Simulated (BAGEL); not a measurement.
**GeN2H4 (SMILES [NH2][Ge][NH2]): a chain of runs**

Wanted: a single-point energy (HF/def2-SV(P)), then the energy (NEVPT2(2,2)/def2-SV(P)), then the energy (CASPT2(2,2)/def2-SV(P)) of GeN2H4. 

The results are computed with BAGEL 1.2.2.

2 further runs of the same task are left out: 2 set aside as unsound or not needed.

**1. The structure to begin with**

GeN2H4 has 7 atoms, charge 0, and is taken as a singlet. As SMILES, `[NH2][Ge][NH2]`. The N1–H4 distance was set to 1.358 Å, away from the relaxed value.

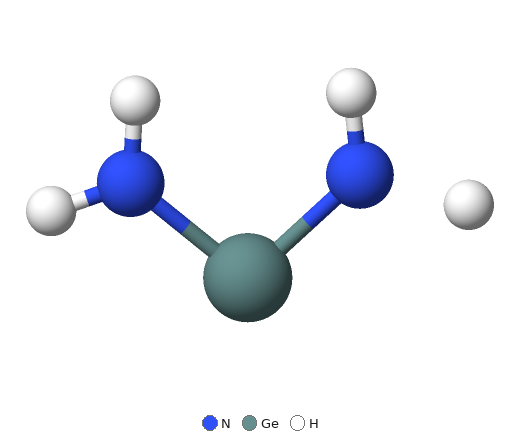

Viewed from a chosen angle; nitrogen blue, germanium teal, hydrogen white.

**2. The energy at HF/def2-SV(P) (density fitting with svp-jkfit) (run 1)**

File hf.json:

```json
{ "bagel": [

{
  "title": "molecule",
  "basis": "def2-sv_p_.json",
  "df_basis": "svp-jkfit",
  "geometry": [
    { "atom": "N", "xyz": [ -1.66704836,  0.31695620, -0.96667995 ] },
    { "atom": "Ge", "xyz": [  0.43054764, -2.19581262,  0.13200682 ] },
    { "atom": "N", "xyz": [  2.81991735, -0.16889238,  1.58237162 ] },
    { "atom": "H", "xyz": [ -3.83595506, -0.23432604, -2.22307381 ] },
    { "atom": "H", "xyz": [ -1.41779348,  2.19269836, -0.74501508 ] },
    { "atom": "H", "xyz": [  2.81405920,  1.73500669,  1.65266943 ] },
    { "atom": "H", "xyz": [  4.34549325, -0.91665701,  2.43558296 ] }
  ]
},
{
  "title": "hf"
},
{
  "title": "print",
  "file": "orbitals.molden",
  "orbitals": true
}

]}
```

The basis set def2-SV(P) is read from a file made from the Basis Set Exchange's data (not shown).

Launch:

```sh
$ BAGEL_NUM_THREADS=1 BAGEL hf.json > hf.out
```

The log of the run:

```text
* using 1 threads per process

  ===============================================================
  ===============================================================

  *** Geometry ***

  { "atom" : "N", "xyz" : [     -1.667048,      0.316956,     -0.966680 ] },
  { "atom" : "Ge", "xyz" : [      0.430548,     -2.195813,      0.132007 ] },
  { "atom" : "N", "xyz" : [      2.819917,     -0.168892,      1.582372 ] },
  { "atom" : "H", "xyz" : [     -3.835955,     -0.234326,     -2.223074 ] },
  { "atom" : "H", "xyz" : [     -1.417793,      2.192698,     -0.745015 ] },
  { "atom" : "H", "xyz" : [      2.814059,      1.735007,      1.652669 ] },
  { "atom" : "H", "xyz" : [      4.345493,     -0.916657,      2.435583 ] },

  Number of auxiliary basis functions:      492

  Since a DF basis is specified, we compute 2- and 3-index integrals:
    o Being stored without compression. Storage requirement is 0.018 GB

  Number of basis functions:       68
  Number of electrons      :       50

    * METHOD: MOLECULE                             0.15

  *** RHF ***

  === Nuclear Repulsion ===
   184.7260837718

      * DIIS with orbital gradients will be used.

  === RHF iteration (def2-sv_p_.json) ===
      0      -2185.91974072          0.02531297           0.05
      1      -2186.06918406          0.01819347           0.04
      2      -2186.18484402          0.00162196           0.04
      3      -2186.18669880          0.00066052           0.04
      4      -2186.18689934          0.00015961           0.04
      5      -2186.18692475          0.00005553           0.04
      6      -2186.18692773          0.00002758           0.04
      7      -2186.18692830          0.00000581           0.04
      8      -2186.18692834          0.00000198           0.04
      9      -2186.18692834          0.00000065           0.04
     10      -2186.18692834          0.00000031           0.04
     11      -2186.18692834          0.00000010           0.04
     12      -2186.18692834          0.00000005           0.04
     13      -2186.18692834          0.00000002           0.04
     14      -2186.18692834          0.00000001           0.04
    * SCF iteration converged.

    * Permanent dipole moment:
           (   -0.009551,    -0.589971,    -0.034071) a.u.

    * METHOD: HF                                   0.75

    * METHOD: PRINT                                0.00

  ===============================================================
```

It took 1.2 s on 1 thread of Intel Xeon 6975P-C (Granite Rapids), shared host; peak memory 0.15 GiB.

**3. A single-point energy at NEVPT2(2,2)/def2-SV(P) (density fitting with svp-jkfit) (run 2)**

File job.json:

```json
{ "bagel": [

{
  "title": "molecule",
  "basis": "def2-sv_p_.json",
  "df_basis": "svp-jkfit",
  "angstrom": false,
  "geometry": [
    { "atom": "N", "xyz": [ -1.66704836,  0.31695620, -0.96667995 ] },
    { "atom": "Ge", "xyz": [  0.43054764, -2.19581262,  0.13200682 ] },
    { "atom": "N", "xyz": [  2.81991735, -0.16889238,  1.58237162 ] },
    { "atom": "H", "xyz": [ -3.83595506, -0.23432604, -2.22307381 ] },
    { "atom": "H", "xyz": [ -1.41779348,  2.19269836, -0.74501508 ] },
    { "atom": "H", "xyz": [  2.81405920,  1.73500669,  1.65266943 ] },
    { "atom": "H", "xyz": [  4.34549325, -0.91665701,  2.43558296 ] }
  ]
},
{
  "title": "hf"
},
{
  "title": "nevpt2",
  "nstate": 1,
  "nact": 2,
  "nclosed": 24,
  "active": [22, 27],
  "maxiter": 200,
  "natocc": true,
  "ncore": 11
},
{
  "title": "print",
  "file": "orbitals.molden",
  "orbitals": true
}

]}
```

The basis set def2-SV(P) is read from a file made from the Basis Set Exchange's data (not shown).

Launch:

```sh
$ BAGEL_NUM_THREADS=1 BAGEL job.json > job.out
```

The log of the run:

```text
* using 1 threads per process

  ===============================================================
  ===============================================================

  *** Geometry ***

  { "atom" : "N", "xyz" : [     -1.667048,      0.316956,     -0.966680 ] },
  { "atom" : "Ge", "xyz" : [      0.430548,     -2.195813,      0.132007 ] },
  { "atom" : "N", "xyz" : [      2.819917,     -0.168892,      1.582372 ] },
  { "atom" : "H", "xyz" : [     -3.835955,     -0.234326,     -2.223074 ] },
  { "atom" : "H", "xyz" : [     -1.417793,      2.192698,     -0.745015 ] },
  { "atom" : "H", "xyz" : [      2.814059,      1.735007,      1.652669 ] },
  { "atom" : "H", "xyz" : [      4.345493,     -0.916657,      2.435583 ] },

  Number of auxiliary basis functions:      492

  Since a DF basis is specified, we compute 2- and 3-index integrals:
    o Being stored without compression. Storage requirement is 0.018 GB

  Number of basis functions:       68
  Number of electrons      :       50

    * METHOD: MOLECULE                             0.15

  *** RHF ***

  === Nuclear Repulsion ===
   184.7260837718

      * DIIS with orbital gradients will be used.

  === RHF iteration (def2-sv_p_.json) ===
      0      -2185.91974072          0.02531297           0.05
      1      -2186.06918406          0.01819347           0.04
      2      -2186.18484402          0.00162196           0.04
[... 11 lines of this table left out ...]
     14      -2186.18692834          0.00000001           0.04
    * SCF iteration converged.

    * Permanent dipole moment:
           (   -0.009551,    -0.589971,    -0.034071) a.u.

    * METHOD: HF                                   0.74

    * freezing 11 orbitals
  ---------------------------
      CASSCF calculation
  ---------------------------

    ==== Active orbitals : =====
         Orbital 22
         Orbital 27
    ============================

    * nstate   :      1
    * nclosed  :     24
    * nact     :      2
    * nvirt    :     42
  === CASSCF iteration (def2-sv_p_.json) ===

    * Using the second-order algorithm

      0  0     -2186.18864564     4.10e-04      0.01

      1  0     -2186.21469691     2.10e-03      0.17
[... 19 lines of this table left out ...]
     11  0     -2186.21830497     3.96e-09      0.17

    * Second-order optimization converged. *

     guess   0:   closed 1.                   open ..

  === FCI iteration ===

      0  0     -2186.18610289     9.32e-02      0.00
      1  0     -2186.21822520     3.78e-03      0.00
      2  0 *   -2186.21830497     3.95e-16      0.00

     * ci vector, state   0, <S^2> = 0.0000
       2.     0.9853805290
       .2    -0.1703678755

  === DF-NEVPT2 calculation ===

    * 3-index integral transformation done
    * assembly done

      NEVPT2 correlation energy:   -0.5133594387      0.07

          (+0)     -0.4490235957
          (+0)'    -0.0254156873
          (+1)     -0.0063864557
          (+1)'    -0.0000000000
          (+2)     -0.0004285459
          (-1)     -0.0288057592
          (-1)'     0.0000000000
          (-2)     -0.0032993949

      NEVPT2 total energy:       -2186.7316644115

    * METHOD: NEVPT2                               2.51

    * METHOD: PRINT                                0.00

  ===============================================================
```

It took 3.9 s on 1 thread of Intel Xeon 6975P-C (Granite Rapids), shared host; peak memory 0.15 GiB.

**4. The energy at CASPT2(2,2)/def2-SV(P) (density fitting with svp-jkfit) (run 3)**

File calc.json:

```json
{ "bagel" : [

{
  "title" : "molecule",
  "basis" : "def2-sv_p_.json",
  "df_basis" : "svp-jkfit",
  "geometry" : [
    { "atom" : "N", "xyz" : [ -1.66704836,  0.31695620, -0.96667995 ] },
    { "atom" : "Ge", "xyz" : [  0.43054764, -2.19581262,  0.13200682 ] },
    { "atom" : "N", "xyz" : [  2.81991735, -0.16889238,  1.58237162 ] },
    { "atom" : "H", "xyz" : [ -3.83595506, -0.23432604, -2.22307381 ] },
    { "atom" : "H", "xyz" : [ -1.41779348,  2.19269836, -0.74501508 ] },
    { "atom" : "H", "xyz" : [  2.81405920,  1.73500669,  1.65266943 ] },
    { "atom" : "H", "xyz" : [  4.34549325, -0.91665701,  2.43558296 ] }
  ]
},
{ "title" : "hf" },
{ "title" : "casscf", "nstate" : 1, "nact" : 2, "nclosed" : 24, "active" : [22, 27], "maxiter" : 200, "natocc" : true },
{ "title" : "print", "file" : "orbitals.molden", "orbitals" : true },
{ "title" : "smith", "method" : "caspt2", "ms" : true, "xms" : true, "sssr" : true, "shift" : 0.2, "shift_imag" : true, "ncore" : 11 }

]}
```

The basis set def2-SV(P) is read from a file made from the Basis Set Exchange's data (not shown).

Launch:

```sh
$ BAGEL_NUM_THREADS=1 BAGEL calc.json > calc.out
```

The log of the run:

```text
* using 1 threads per process

  ===============================================================
  ===============================================================

  *** Geometry ***

  { "atom" : "N", "xyz" : [     -1.667048,      0.316956,     -0.966680 ] },
  { "atom" : "Ge", "xyz" : [      0.430548,     -2.195813,      0.132007 ] },
  { "atom" : "N", "xyz" : [      2.819917,     -0.168892,      1.582372 ] },
  { "atom" : "H", "xyz" : [     -3.835955,     -0.234326,     -2.223074 ] },
  { "atom" : "H", "xyz" : [     -1.417793,      2.192698,     -0.745015 ] },
  { "atom" : "H", "xyz" : [      2.814059,      1.735007,      1.652669 ] },
  { "atom" : "H", "xyz" : [      4.345493,     -0.916657,      2.435583 ] },

  Number of auxiliary basis functions:      492

  Since a DF basis is specified, we compute 2- and 3-index integrals:
    o Being stored without compression. Storage requirement is 0.018 GB

  Number of basis functions:       68
  Number of electrons      :       50

    * METHOD: MOLECULE                             0.15

  *** RHF ***

[... 11 lines left out ...]
    * SCF iteration converged.
[... 1 line left out ...]
    * Permanent dipole moment:
[... 27 lines left out ...]
    * Second-order optimization converged. *
[... 9 lines left out ...]
     * ci vector, state   0, <S^2> = 0.0000
[... 16 lines left out ...]
    * Zeroth order energy : state  0       -1.0484590532
[... 3 lines left out ...]
      -------------------------------------------  CASPT2 iteration  ---------------------------------------------------
       #      aibj      arbs      arbi      airj      risj      airs      arst      rist         Etot      error   time
      ------------------------------------------------------------------------------------------------------------------

       0  -0.44781  -0.00395  -0.02938  -0.00672  -0.00060  -0.02241  -0.00000  -0.00000   -0.5108566  0.0017177   0.05
       1  -0.44798  -0.00398  -0.02952  -0.00682  -0.00064  -0.02288  -0.00000  -0.00000   -0.5118224  0.0002839   0.04
       2  -0.44800  -0.00398  -0.02950  -0.00682  -0.00064  -0.02291  -0.00000  -0.00000   -0.5118553  0.0000592   0.04
       3  -0.44800  -0.00399  -0.02950  -0.00682  -0.00065  -0.02291  -0.00000  -0.00000   -0.5118565  0.0000122   0.04
       4  -0.44800  -0.00399  -0.02950  -0.00682  -0.00065  -0.02291   0.00000  -0.00000   -0.5118565  0.0000025   0.04
       5  -0.44800  -0.00399  -0.02950  -0.00682  -0.00065  -0.02291   0.00000   0.00000   -0.5118565  0.0000005   0.05

      ------------------------------------------------------------------------------------------------------------------

    * CASPT2 energy : state  0    -2186.7326753760
        w/o shift correction      -2186.7301615016
        reference weight              0.8663776931

    * METHOD: SMITH                                0.40

  ===============================================================
```

It took 3.9 s on 1 thread of Intel Xeon 6975P-C (Granite Rapids), shared host; peak memory 0.15 GiB.

**5. What came out**

| quantity | value |
| --- | --- |
| run 1, HF/def2-SV(P): total energy | -2186.18693 Eh |
| run 1, HF/def2-SV(P): dipole moment | 1.50 D |
| run 1, HF/def2-SV(P): HOMO energy | -9.14 eV |
| run 1, HF/def2-SV(P): LUMO energy | 2.71 eV |
| run 1, HF/def2-SV(P): HOMO–LUMO gap | 11.85 eV |
| run 2, NEVPT2(2,2)/def2-SV(P): total energy | -2186.73166 Eh |
| run 3, CASPT2(2,2)/def2-SV(P): total energy | -2186.73268 Eh |
